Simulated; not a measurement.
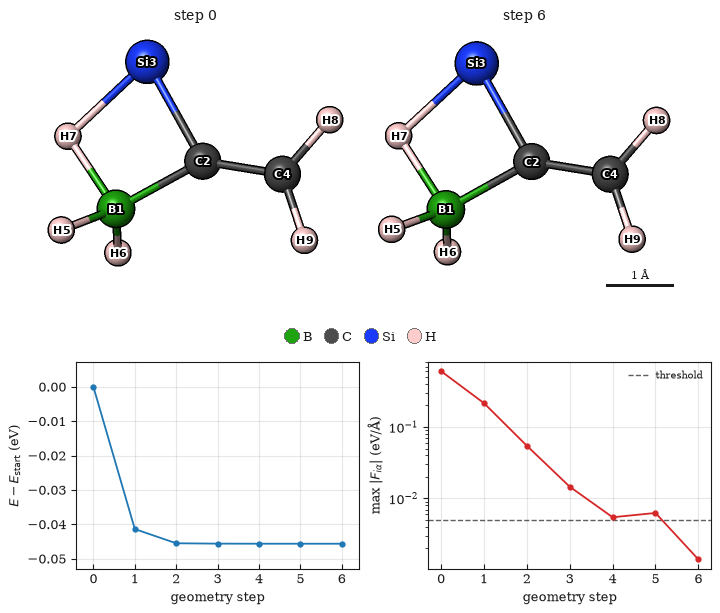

First and last geometry of a relaxation of C$_{2}$H$_{5}$BSi, with the history of the run. A ball-and-stick model, seen at a tilt.



Method: RKS PBE0-D4/def2-TZVP.

The input:
```yaml
crystal:
  periodic: [false, false, false]
  atoms:
    - {symbol: B, position_ang: [0.016301, 0.456664, -1.066816]}
    - {symbol: C, position_ang: [0.042662, -0.190278, 0.363328]}
    - {symbol: Si, position_ang: [1.567127, -1.015024, -0.264579]}
    - {symbol: C, position_ang: [-0.606745, -0.243762, 1.552754]}
    - {symbol: H, position_ang: [0.370532, 1.625891, -1.189265]}
    - {symbol: H, position_ang: [-0.784682, 0.025920, -1.891627]}
    - {symbol: H, position_ang: [1.176731, -0.129230, -1.640697]}
    - {symbol: H, position_ang: [-0.252536, -0.867447, 2.394451]}
    - {symbol: H, position_ang: [-1.529391, 0.337265, 1.742449]}
basis:
  gaussian: {orbitals: def2-TZVP}
hamiltonian: {xc: pbe0, dispersion: d4}
relax: {f_tol: 0.005, max_steps: 200}
```

Run as
```bash
dft run in.yaml --threads 2 --pin off --events-out ev --progress --plain --max-ram 4352MiB
```

Q: Read the history and describe the run.

A: It converged. Over 6 geometry steps the energy falls by 0.046 eV. The largest force component goes from 0.6 to 0.0014 eV/Å. The atom that moves furthest after the best rigid fit is H8 (0.037 Å). Largest moves by element: H 0.037 Å, Si 0.026 Å, C 0.021 Å, B 0.018 Å. Among the contacts that change: Si3–H7 1.682 → 1.647 Å, B1–H5 1.228 → 1.206 Å, C2–Si3 1.843 → 1.822 Å, C2–C4 1.356 → 1.335 Å.

```json
{"step": "0", "E − E(0), eV": "0.0000", "largest force component, eV/Å": "0.6040"}
{"step": "1", "E − E(0), eV": "-0.0414", "largest force component, eV/Å": "0.2159"}
{"step": "2", "E − E(0), eV": "-0.0455", "largest force component, eV/Å": "0.0547"}
{"step": "3", "E − E(0), eV": "-0.0456", "largest force component, eV/Å": "0.0146"}
{"step": "4", "E − E(0), eV": "-0.0456", "largest force component, eV/Å": "0.0055"}
{"step": "5", "E − E(0), eV": "-0.0456", "largest force component, eV/Å": "0.0063"}
{"step": "6", "E − E(0), eV": "-0.0456", "largest force component, eV/Å": "0.0014"}
```

Cost: the PBE0-D4/def2-TZVP run behind this (9 atoms in its input) took 27 s on 2 threads of Arm Neoverse V2. The host was shared with other jobs. The program was a development build.
